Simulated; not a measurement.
# Atoms in InGaSbAs

InGaSbAs, orthorhombic, space group Pmm2 (No. 25), a = 4.256 Å, b = 4.269 Å and c = 12.116 Å. The picture shows the structure after relaxing cell and atoms with LDA.

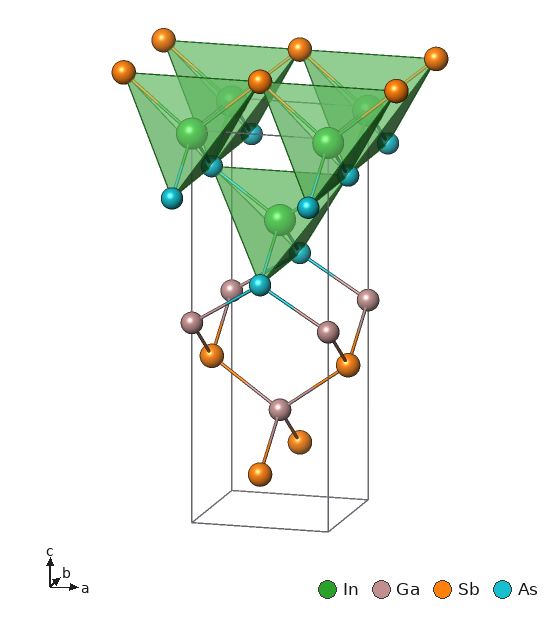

The In atoms sit inside the shaded polyhedra. The frame is the conventional cell. Atoms beyond the cell are drawn where they complete the neighbours of those inside.

Of the 2 In atoms in the cell, 1 has two Sb and two As neighbours, two at 2.61 Å and two at 2.75 Å, at the corners of a tetrahedron. The other 1 has four As neighbours, 2.61–2.62 Å away, at the corners of a tetrahedron. Of the 2 Ga atoms in the cell, 1 has two Sb and two As neighbours, 2.50–2.62 Å away, at the corners of a tetrahedron. The other 1 has four Sb neighbours, 2.61 Å away, at the corners of a regular tetrahedron. Taken together, the bonds run through the whole crystal in three dimensions.

With 2 formula units in a cell of 220.1 Å³ the density is 5.75 g/cm³. The structure was constructed for the calculation and doesn't come from an experiment.

Measured cost: 56 s on 8 threads of Arm Neoverse N1, shared host (cell relaxation, LDA, InGaSbAs, 8 atoms, k-mesh 8×8×3, cutoff 420 eV).
